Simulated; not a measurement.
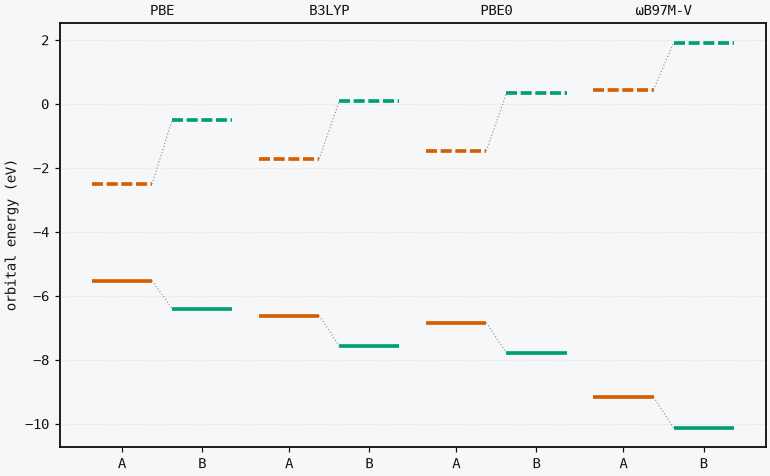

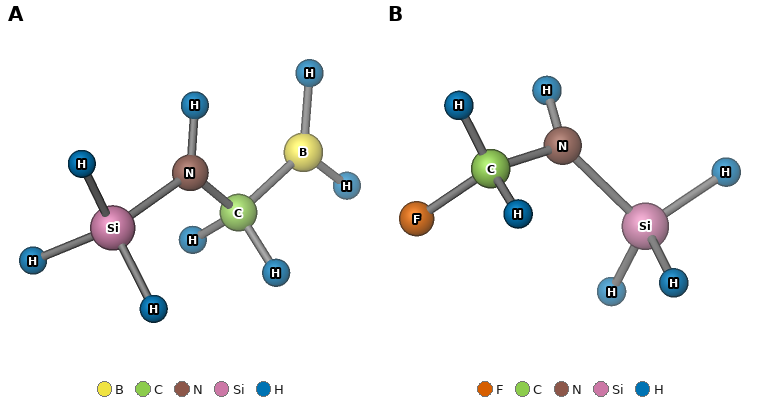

One change: A, CH₈BNSi (SMILES BCN[SiH3]), becomes B, CH₆FNSi (SMILES FCN[SiH3]). BH₂ on C is replaced by F. HOMO (solid) and LUMO (dashed) computed in def2-TZVPP at PBE0-D4/def2-TZVP geometries, both minima by their frequencies, gas phase. Empty levels above zero depend strongly on the basis.

> What does the change do to HOMO and LUMO?

PBE: the HOMO falls by 0.87 eV, the LUMO rises by 2.00 eV, and the separation goes from 3.01 to 5.88 eV. B3LYP: the HOMO falls by 0.95 eV, the LUMO rises by 1.80 eV, and the separation goes from 4.90 to 7.65 eV. PBE0: the HOMO falls by 0.95 eV, the LUMO rises by 1.80 eV, and the separation goes from 5.37 to 8.13 eV. ωB97M-V: the HOMO falls by 0.96 eV, the LUMO rises by 1.48 eV, and the separation goes from 9.60 to 12.04 eV.

> Do the functionals agree on the effect?

They agree on the direction for both levels; the HOMO shift lies between −0.96 and −0.87 eV and the LUMO shift between 1.48 and 2.00 eV, while the separations themselves differ by up to 6.6 eV between functionals.

Caveats: one conformer of each flexible molecule.
